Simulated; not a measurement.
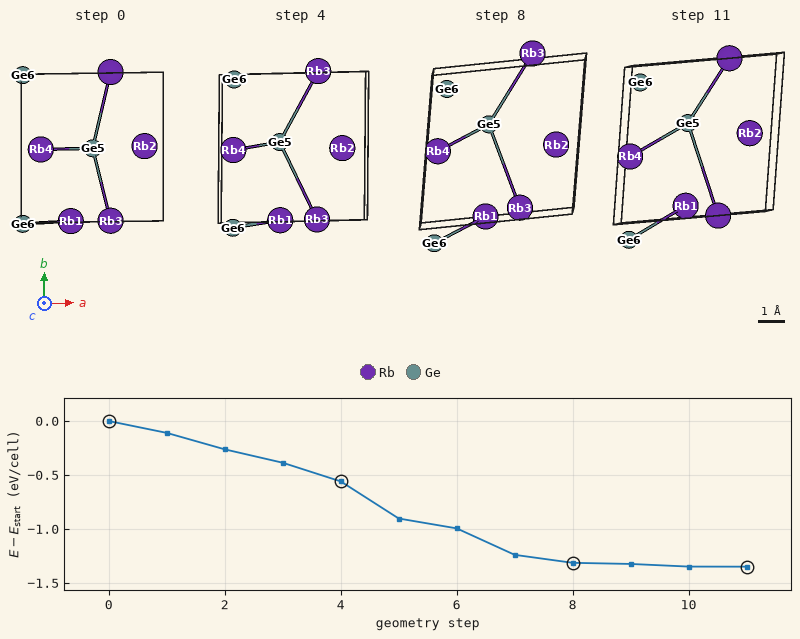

Frames of a relaxation of a crystal of Rb2Ge (built on the MoSi2 (C11b)_139 type) (coarse preliminary run), marked on the history of the run. A ball-and-stick model of the cell of the calculation, seen along the c axis.

Level of theory: DFT PBE, scalar-relativistic, plane waves, PAW. (plane-wave cutoff 420 eV; k-point mesh 4 × 4 × 4; occupations gaussian; smearing width 0.1 eV; no spin polarisation; cell and atoms relaxed; force threshold 0.015 eV/Å; at most 120 steps)

Question: What happens along the run?

Answer: The run was cut off at its time limit before the relaxation converged, so the last structure is only a point on the way. The energy falls by 1.348 eV per cell of the calculation in 11 geometry steps. The largest force component goes from 0.31 to 0.12 eV/Å. Pressure: 0.63 GPa at the start and 0.01 GPa at the end. The atom that moves furthest relative to the cell is Rb1 (0.90 Å roughly along [2 1 1]). Largest moves by element: Rb 0.90 Å, Ge 0.86 Å. Cell: a 5.882 → 6.376 Å (+8.4 %), b 5.822 → 6.177 Å (+6.1 %), c 8.820 → 9.376 Å (+6.3 %), α 90.3° → 91.3°, β 109.0° → 112.4°, γ 89.1° → 81.2°. Volume +18.1 %. Near-neighbour distances that change, for instance: Ge5–Ge6 4.010 → 2.338 Å, Rb2–Ge5 3.529 → 4.720 Å, Rb3–Ge6 3.794 → 4.773 Å, Rb2–Ge6 3.464 → 4.434 Å. New near contacts form: Ge5–Ge6 (4.01 → 2.34 Å). Bond angles that change, for instance: Rb1–Ge5–Rb4 108.7° → 142.0°, Rb1–Ge5–Rb4 111.4° → 79.0°, Ge5–Rb1–Ge6 69.9° → 101.3°. The space group stays P1 (No. 1). From step 0 to 4: Ge5 moves most (0.66 Å), volume +4.2 %, energy −0.559 eV per cell of the calculation. From step 4 to 8: Ge6 moves most (0.39 Å), volume +13.4 %, energy −0.754 eV per cell of the calculation. From step 8 to 11: Rb atoms move most (0.63 Å), energy −35.6 meV per cell of the calculation.

| step | E − E(0), meV/atom | largest force component, eV/Å | pressure, GPa | volume, Å³/atom |
| --- | --- | --- | --- | --- |
| 0 | 0.00 | 0.3142 | 0.63 | 47.585 |
| 1 | -18.28 | 0.3105 | 0.32 | 48.248 |
| 2 | -43.67 | 0.3057 | -0.03 | 49.145 |
| 3 | -64.35 | 0.2916 | -0.16 | 49.546 |
| 4 | -93.12 | 0.4199 | -0.12 | 49.602 |
| 5 | -150.37 | 0.7412 | 0.25 | 49.667 |
| 6 | -165.61 | 1.5334 | 1.48 | 50.107 |
| 7 | -206.43 | 0.7463 | 0.84 | 52.088 |
| 8 | -218.77 | 0.1347 | 0.01 | 56.234 |
| 9 | -220.50 | 0.0371 | -0.02 | 55.896 |
| 10 | -224.57 | 0.1060 | -0.02 | 55.869 |
| 11 | -224.70 | 0.1199 | 0.01 | 56.199 |

Cost: the PBE cell relaxation behind this (6 atoms in its input) was stopped at its time limit after 9.2 min of wall time on one thread of Arm Neoverse V1, with a peak memory of 0.6 GiB. The command was `dft run input.yaml --threads 1 --pin off --max-ram 2560MiB --backend cpu --events-out ev --progress --plain --runs-dir out`. The host was shared, and the program was a development build.
